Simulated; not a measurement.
# The band structure of 2H-MoSe₂ bilayer in an electric field

2H-MoSe₂ bilayer; a = 3.279 Å in the plane. Calculated with the PBE functional (a plane-wave cutoff of 420 eV and 18 × 18 × 1 k-points). The field stands at right angles to the layer. Each panel has its zero at its own valence-band top.

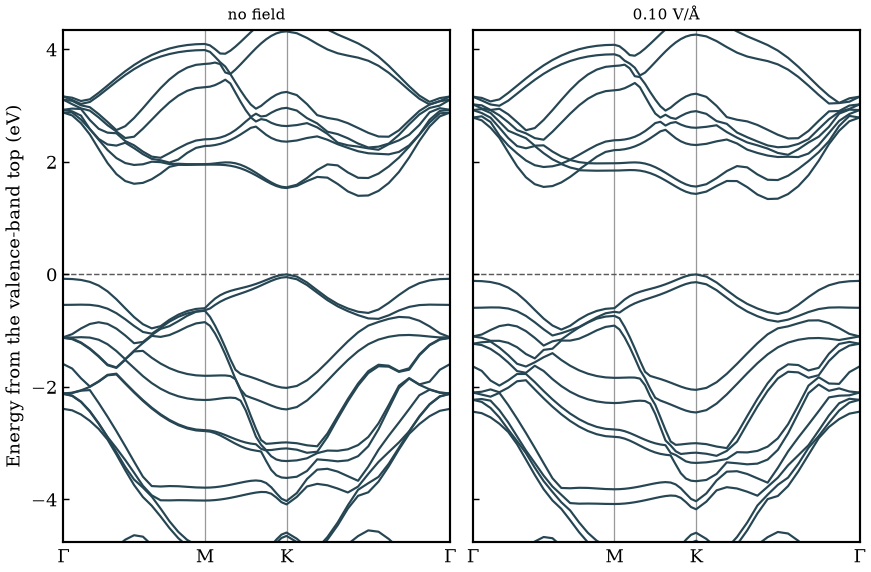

| field | gap on the path (eV) | smallest vertical gap (eV) | valence top | conduction bottom |
| --- | --- | --- | --- | --- |
| no field | 1.40 | 1.54 | K | between K and Γ (about 44 % of the way from K) |
| 0.10 V/Å | 1.34 | 1.43 | K | between K and Γ (about 44 % of the way from K) |

The gap on this path is largest with no field, 1.40 eV, and smallest with 0.10 V/Å, 1.34 eV. PBE as a rule gives too small a gap, so the measured one is probably larger. Spin–orbit coupling isn't included.

Wall times of the underlying runs (PBE-D3(BJ), MoSe2, 6 atoms, k-mesh 18×18×1, cutoff 420 eV), all on 4 threads of Intel Xeon Platinum 8559C (Emerald Rapids), shared host:

| run | wall time |
| --- | --- |
| SCF, bands and DOS | 32 s |
| SCF and bands (altered settings) | 15 s |
